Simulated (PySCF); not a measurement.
O²⁺: atomic calculation

- system: O²⁺, configuration 1s2 2s1 2p2 3s1, multiplicity 5.
- method: unrestricted PBE, aug-cc-pVQZ plus 1 even-tempered diffuse shell per l, non-relativistic, point nucleus (PySCF)

**The input**
```python
from pyscf import gto, scf, dft, mp, cc
import basis_set_exchange as bse
mol = gto.M(atom="O 0 0 0", charge=2, spin=4, symmetry="D2h",
            basis=gto.basis.parse(bse.get_basis("aug-cc-pVQZ", elements=["O"], fmt="nwchem", augment_diffuse=1)))
mf = dft.UKS(mol, xc="PBE")
mf.irrep_nelec = {'Ag': (3, 1), 'B1u': (1, 0), 'B2u': (1, 0)}
mf.kernel()
```

The script is an equivalent of what the driver set up; the driver started from orbitals of its own, so the log can be shorter than this script's would be, and it computed the properties (radii, ⟨L²⟩, response) afterwards. It held the occupations shell by shell, which the script's counts by irreducible representation don't always enforce.

Hardware: 1 CPU thread, shared host.

**The program's output (extracts)**
```
damping factor = 0
level_shift factor = 0
DIIS = <class 'pyscf.scf.diis.CDIIS'>
diis_start_cycle = 1
diis_space = 10
diis_damp = 0
SCF conv_tol = 1e-09
SCF conv_tol_grad = None
number electrons alpha = 5  beta = 1
XC functionals = PBE
    J. P. Perdew, K. Burke, and M. Ernzerhof.,  Phys. Rev. Lett. 77, 3865 (1996)
    J. P. Perdew, K. Burke, and M. Ernzerhof.,  Phys. Rev. Lett. 78, 1396 (1997)
    J. P. Perdew, K. Burke, and M. Ernzerhof.,  Phys. Rev. Lett. 77, 3865 (1996)
    J. P. Perdew, K. Burke, and M. Ernzerhof.,  Phys. Rev. Lett. 78, 1396 (1997)
cycle= 1 E= -71.6795667723377  delta_E= -0.00317  |g|= 0.00613  |ddm|= 0.298
cycle= 2 E= -71.6795917921079  delta_E= -2.5e-05  |g|= 0.000785  |ddm|= 0.0187
cycle= 3 E= -71.6795932569124  delta_E= -1.46e-06  |g|= 0.000167  |ddm|= 0.0036
cycle= 4 E= -71.6795933329095  delta_E= -7.6e-08  |g|= 1.38e-05  |ddm|= 0.00091
cycle= 5 E= -71.679593333157  delta_E= -2.47e-10  |g|= 2.49e-06  |ddm|= 5.81e-05
converged SCF energy = -71.679593333157  <S^2> = 6.0000053  2S+1 = 5.0000021
```

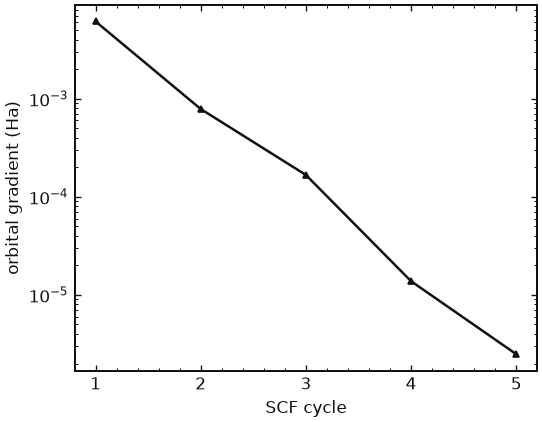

*Convergence: orbital gradient against the SCF cycle.*

The residual falls at every step. It goes from 0.0061 to 2.5×10⁻⁶ in 5 steps.

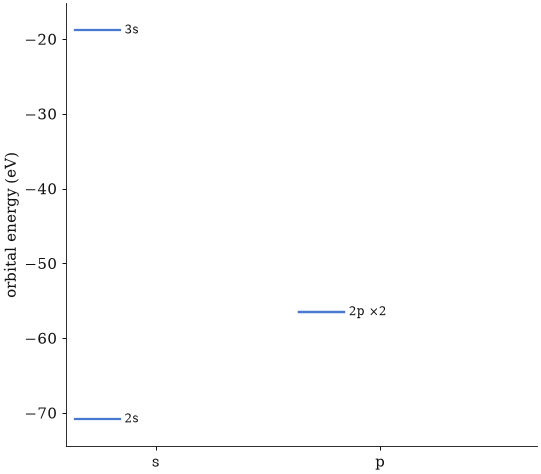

*Orbital energies of the mean field, from the top down to −70.9 eV, by angular momentum, α spin at the left of each column and β at the right; ×n counts the orbitals under one label. Empty levels that the record names by l alone aren't drawn.*

The highest filled orbital is 3s α at −18.9 eV, the lowest empty one p α at −55.6 eV.

**Results in brief**

- outcome: converged
- total energy: −71.679593 hartree
- kinetic energy: 71.589248 hartree
- ⟨S²⟩: 6.000
- ⟨L²⟩: 2.01
- SCF iterations: 5
- CPU time: 0.94 s (integrals apart)

**Notes**

The driver held the occupations shell by shell, and empty p levels lie below the filled 3s. This is not the ground configuration of the species.
